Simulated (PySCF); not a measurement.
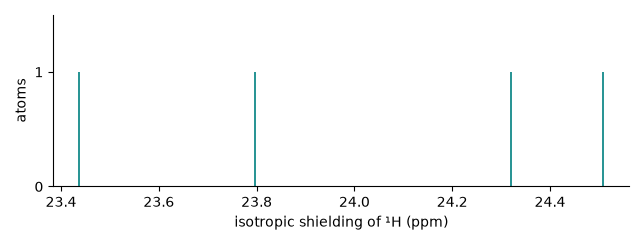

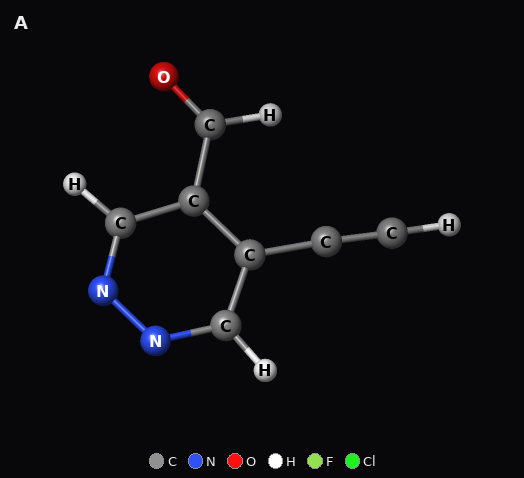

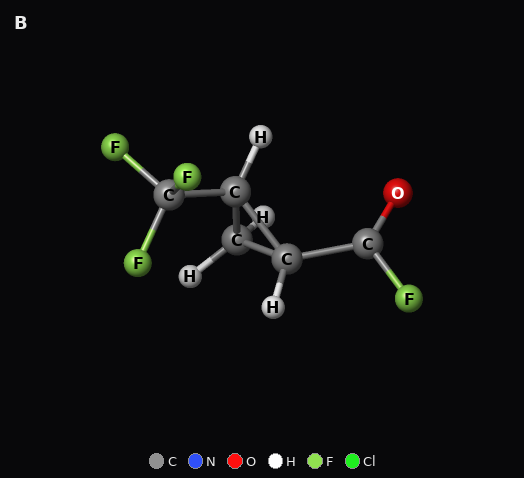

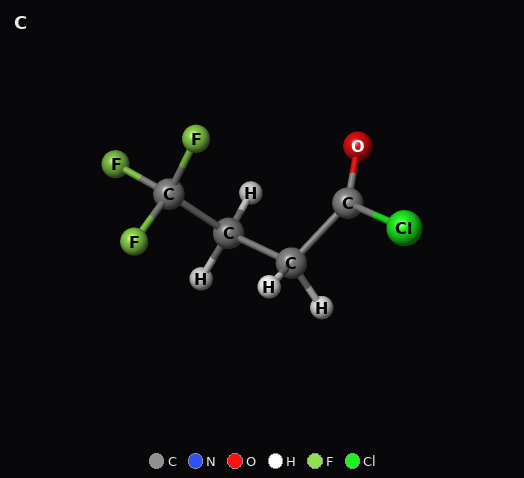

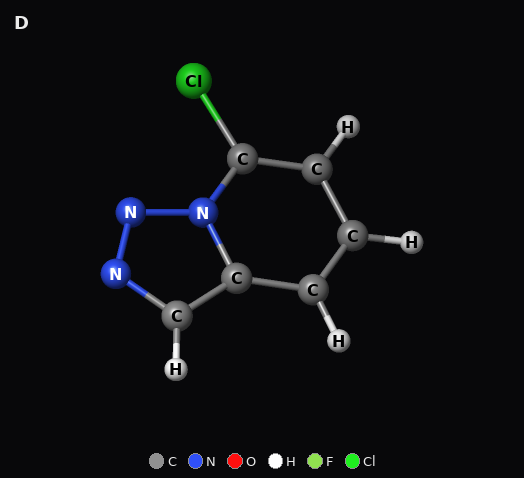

The sticks are computed shieldings of one of the molecules, for one fixed geometry (GFN2-xTB) with near-equal lines merged to their mean. Low shielding means a high chemical shift. Method: GIAO PBE0/pcSseg-1 NMR shielding, non-relativistic, gas phase (PySCF 2.14.0).

Which molecule gives this pattern?

D, `Clc1cccc2cnnn12`. Its 4 H atoms give lines at 23.44, 23.80, 24.32, 24.51 ppm.

Time and hardware: 4 timed runs behind this (PBE0/pcSseg-1 NMR shielding; inputs of 13 to 14 atoms) took 67 s to 1.8 min of wall time each, on one thread (processor not recorded).
